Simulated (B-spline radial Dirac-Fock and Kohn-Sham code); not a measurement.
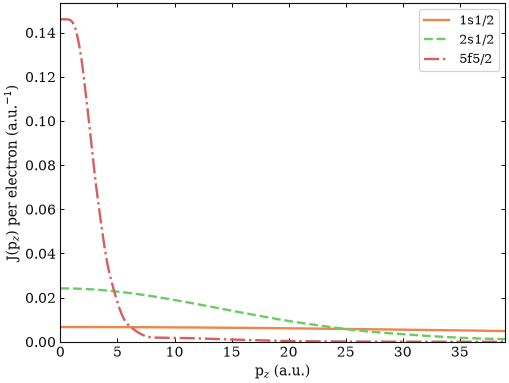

Compton profiles of the subshells 1s1/2, 2s1/2 and 5f5/2, per electron. System: Cf³⁺ ([Rn] 5f9). Level of theory: the impulse approximation on Dirac–Fock orbitals (average of configuration); calculated with a B-spline radial code. Open shells are averaged over j.

### Which of the subshells shown has the highest J(0), and what does that say?

5f5/2, J(0) = 0.146 a.u.⁻¹. J(0) is half the mean of 1/p, so of those shown it has the most weight at low momentum.

### Which of them has the largest mean momentum?

1s1/2, ⟨p⟩ = 127 a.u.
